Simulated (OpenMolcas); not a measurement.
## Run report: N2, vibrational levels from the curve calculation

N2, SMILES N#N, computed with CASPT2/ANO-RCC-VDZP, DKH2 (OpenMolcas 26.06).

The run did not end well. The geometry comes from this level: PBE0-D4/def2-TZVP.

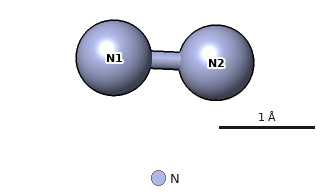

The structure (ball-and-stick view, seen at a tilt; atoms are numbered from 1 in the order of the input). Bond lengths as drawn: N–N 1.09 Å.

### Input file
```
&VIBROT
ROVIBRATIONAL
ATOMS=0 N 0 N
POTENTIAL
1.64784 -109.07272450
1.72910 -109.18444029
1.81225 -109.26171729
1.89351 -109.30978829
1.97665 -109.33785260
2.05980 -109.35000112
2.14106 -109.35058328
2.22421 -109.34286707
2.30547 -109.32963668
2.40940 -109.30742148
2.53223 -109.27701499
2.67585 -109.23969114
2.98577 -109.16471150
3.49977 -109.07814055
4.11771 -109.04269876
4.94163 -109.08528419
6.17751 -109.25723670
Plot=1.65 6.18 0.1
GRID=199
RANGE=1.648 6.178
VIBRATIONS=3
ROTATIONS=0 3
ORBITAL=0
```

Launched with:
```bash
export MOLCAS_MEM=1860
pymolcas step4.input > step4.log
```

### The program's output
```
--- Start Module: vibrot ---

                                              &VIBROT

                       available to each process: 1.9 GB of memory, 1 thread

 Vibration-Rotation spectrum for the NN   molecule.

 Rotational quantum number range   0  3
 Electronic angular momentum       0
 Vibrational quantum number range  0  2
 Mass of atom  14 N    25526.042375 au
 Mass of atom  14 N    25526.042375 au
 Reduced mass          12763.021188 au

 Statistics for numerical integration
 Number of steps           199
 Step length               0.006674
 Radial integration range  1.648000  6.178000 au
 logarithmic range         0.499562  1.820995

 Spectroscopic constants will be computed
 Matrix elements of operators will not be computed

 Potential read from input
       R(au)     E(au)
     1.647840 -109.072725
     1.729100 -109.184440
     1.812250 -109.261717
     1.893510 -109.309788
     1.976650 -109.337853
     2.059800 -109.350001
     2.141060 -109.350583
     2.224210 -109.342867
     2.305470 -109.329637
     2.409400 -109.307421
     2.532230 -109.277015
     2.675850 -109.239691
     2.985770 -109.164711
     3.499770 -109.078141
     4.117710 -109.042699
     4.941630 -109.085284
     6.177510 -109.257237
 A plot file of the potential will be generated
 Generating plot file:VIBPLT0

 Scaling parameter for potential:    1.000000

 extremum points
                        R(au)         Value
 Max point         4.203236   -109.042211
 Min point         2.104350   -109.351486
 Extrapolated value at infinity  -109.546876

 Eigenstates

  Vib. q.n.   Rot. q.n.    Energy
 ###############################################################################
 ###    Location: VibRot                                                     ###
 ###    Failed to find a state.Try decreasing STEP.                          ###
 ###############################################################################
--- Stop Module: vibrot /rc=_RC_NOT_CONVERGED_ ---

.#######################.
.# Convergence problem #.
.#######################.

    Timing: Wall=0.03 User=0.02 System=0.01
```

### What the run reported

```tsv
quantity	value
outcome	not converged
hardware	1 thread of Intel Xeon @ 2.50GHz (Skylake/Cascade Lake), 160 GiB of memory available, shared host
peak memory	0.084 GiB
```

### Diagnosis

The run did not converge. Its last values are not results.

Timing: the OpenMolcas run behind this (2 atoms in its input) lasted 0.28 s of wall time on one thread of Intel Xeon Platinum 8259CL (Skylake/Cascade Lake). The machine was shared with other jobs, which can slow a run.
